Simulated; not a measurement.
**B$_{2}$F$_{2}$HN: density, localisation and related maps**

```
atom    x (Å)    y (Å)    z (Å)
   B  -1.1451   1.1612  -0.1568
   B   0.0932  -0.6326  -1.6766
   F  -0.5626   1.6442   0.9358
   F   0.6719  -1.4999  -2.4265
   N  -0.4751   0.2154  -0.9453
   H  -2.2509   1.5698  -0.4251
```

Geometry: PBE0-D3(BJ)/def2-SVP.

All numbers below come from isolated molecule in a Gaussian basis; Kohn-Sham density functional theory, functional PBE0.

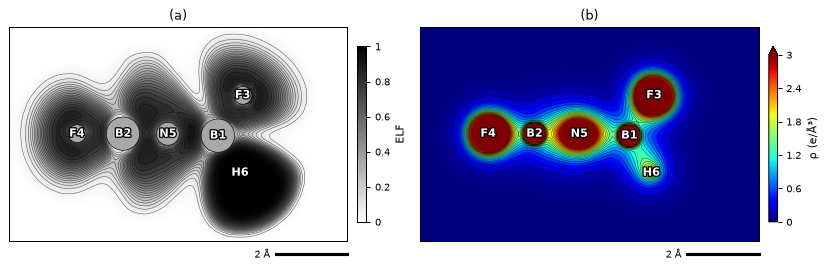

Figure 1. (a) electron localisation function; (b) electron density on the molecular plane. Grey discs cover the atomic cores in the ELF map.

### Describe what can be read from this map.

Atoms in the plane: B, F, N and H.
B–N (1.26 Å): ρ is about 2.5 e/Å³ halfway; the ELF peaks at about 0.85 between the atoms (a polar covalent bond).
B–F (1.28 Å): the density is about 2.4 e/Å³ at the midpoint; the ELF peaks at about 0.85 between the atoms (a polar covalent bond).
B–H (1.21 Å): ρ at the midpoint is about 1.3 e/Å³; the ELF climbs to about 1 towards the hydrogen, as it does in any bond to H (a covalent bond by its length).
B–F (1.33 Å): the density is about 2.2 e/Å³ at the midpoint; the ELF peaks at about 0.85 between the atoms; a shared but strongly polarised pair.
B–N (1.40 Å): ρ is about 1.9 e/Å³ halfway; the ELF peaks at about 0.90 between the atoms; a polar covalent bond.
The ELF also peaks beside F4 and F3, away from the bonds: lone-pair regions.

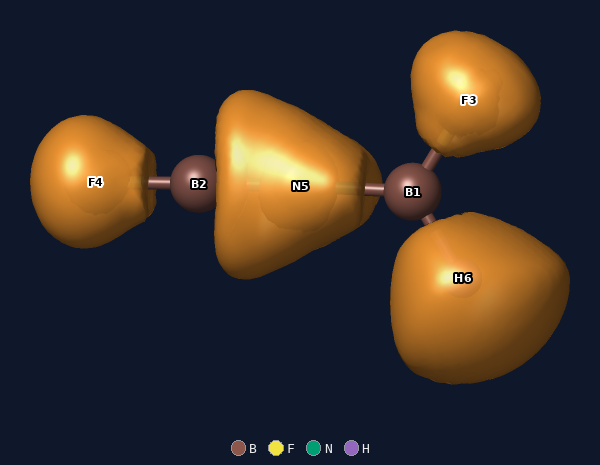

Figure 2. Isosurface of the electron localisation function at 0.75 (orange), seen at an oblique angle. Only the valence region is drawn (cores and ρ < 0.01 e/Å³ removed).

### Describe the localisation domains.

The surface consists of one region around a hydrogen nucleus, two regions on F in which the atom's valence shell and bonds are merged and one region on N in which the atom's valence shell and bonds are merged.

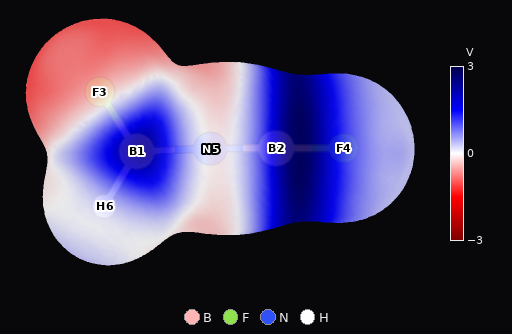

Figure 3. The electrostatic potential painted on the density surface at 0.004 e/bohr³, seen across its widest extent; red is negative and blue positive.

### Describe the electrostatic potential map.

The most negative region (about −1.0 V, or −23 kcal/mol for a unit charge) lies over F3, the most positive (about +2.9 V, or +67 kcal/mol for a unit charge) over B2.

### What dipole moment does the calculation give?

Its dipole moment is 2.15 D.

The run behind this (6 atoms in its input) took 4.2 s of wall time on 2 threads of Arm Neoverse V1. Launch command: `dft run input.yaml --threads 2 --pin off --max-ram 4350MiB --events-out events.jsonl --progress --plain --runs-dir runs`. The host was shared, so the time is rough. The program was a development build.
